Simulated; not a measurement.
**BClFH3Si···NH3: density, localisation and related maps**

```xyz
11

B     0.1463   -0.5678   -0.3558
N     0.0662    0.1951    2.2738
H    -0.8793    0.3516    2.6295
H     0.6987    0.8166    2.7752
Cl    1.4980    0.4006   -0.9530
F    -1.0715   -0.1042   -0.5814
Si    0.4679   -2.3861    0.3502
H    -0.4087   -3.3937   -0.3247
H     1.8883   -2.7810    0.1314
H     0.1935   -2.5376    1.8134
H     0.3216   -0.7879    2.4884
```

Not at a stationary point (largest force 1.0 eV/Å).

All numbers below come from RKS CAM-B3LYP-D4/def2-SVP.

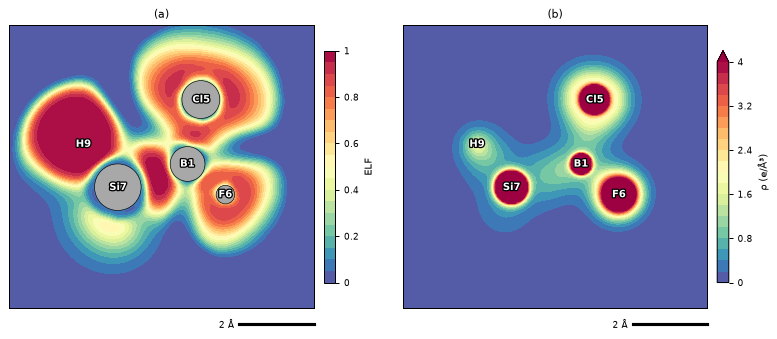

Figure 1. (a) ELF; (b) total electron density on the plane of atoms Cl5, B1 and Si7. Grey discs cover the atomic cores in the ELF map.

**Read the bonding off the picture.**

The plane passes through B, Cl, F, Si and H nuclei.
B–F (1.32 Å): the density is about 2.2 e/Å³ at the midpoint; the ELF peaks at about 0.85 between the atoms: a polar covalent bond.
B–Cl (1.77 Å): ρ at the midpoint is about 1.3 e/Å³; the ELF peaks at about 0.90 between the atoms; a shared but strongly polarised pair.
Si–B (1.98 Å): ρ is about 0.88 e/Å³ halfway; the ELF peaks at about 1 between the atoms, as expected for localised, covalent bonding.
Si–H (1.49 Å): the density is about 0.75 e/Å³ at the midpoint; the ELF climbs to about 1 towards the hydrogen, as it does in any bond to H.
The ELF also peaks beside F6 and Cl5, away from the bonds: lone-pair regions.

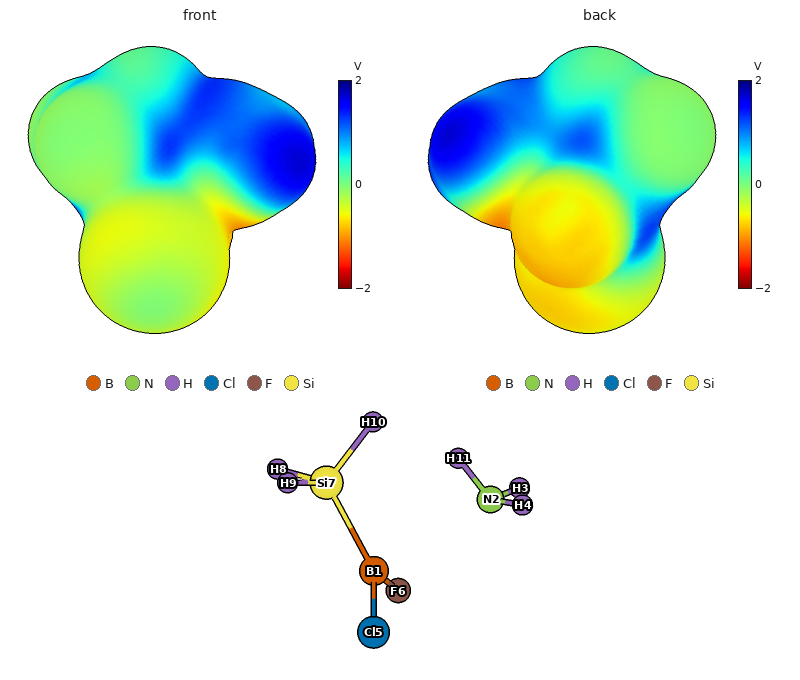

Figure 2. The electrostatic potential painted on the density surface at 0.002 e/bohr³, seen from the front and from behind; the colour scale runs from red (negative) to blue (positive). The bare structure is drawn below in the same view.

**Describe the electrostatic potential map.**

The most negative region (about −1.0 V) lies over the gap between the two molecules, near B1 and N2, the most positive (about +1.7 V) over H3 and H4. N2 is a likely acceptor of a hydrogen bond.

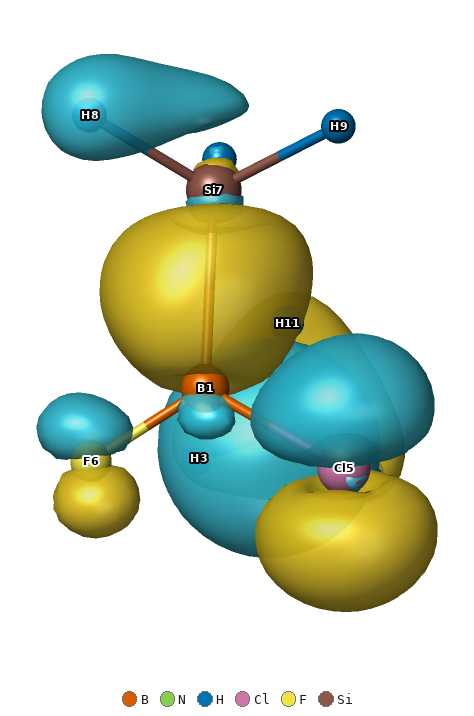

Figure 3. The HOMO at ±0.1 Å⁻³ᐟ² (yellow and cyan are the two phases), seen at an oblique angle.

**Where does this orbital lie, and at what energy?**

By Hirshfeld shares it lies mainly on N2 (about 40 %), Cl5 (about 20 %), Si7 (about 15 %) and B1 (about 10 %). Its energy is −9.16 eV.

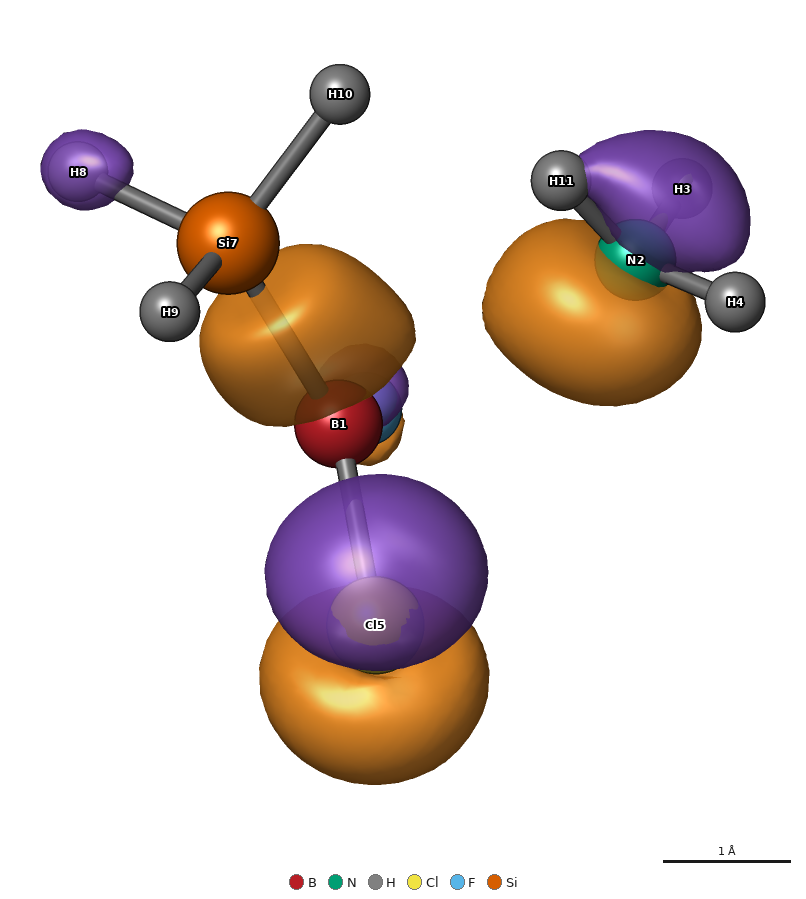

Figure 4. The HOMO−1 at ±0.15 Å⁻³ᐟ² (orange and purple are the two phases), seen at a tilt.

**What is the character of this orbital?**

Its weight (Hirshfeld) is mainly on Cl5 (about 40 %), N2 (about 25 %), B1 (about 10 %) and Si7 (about 10 %). Its energy is −9.84 eV.

Timing: the CAM-B3LYP-D4/def2-SVP relaxation behind this (11 atoms in its input) took 18 s (wall time) on 4 threads of Intel Xeon Platinum 8488C (Sapphire Rapids), with a peak memory of 0.31 GiB. Launch command: `dft run input.yaml --threads 4 --pin off --max-ram 5120MiB --backend cpu --events-out ev --progress --plain --runs-dir out`. The host was shared with other jobs. The program was a development build.
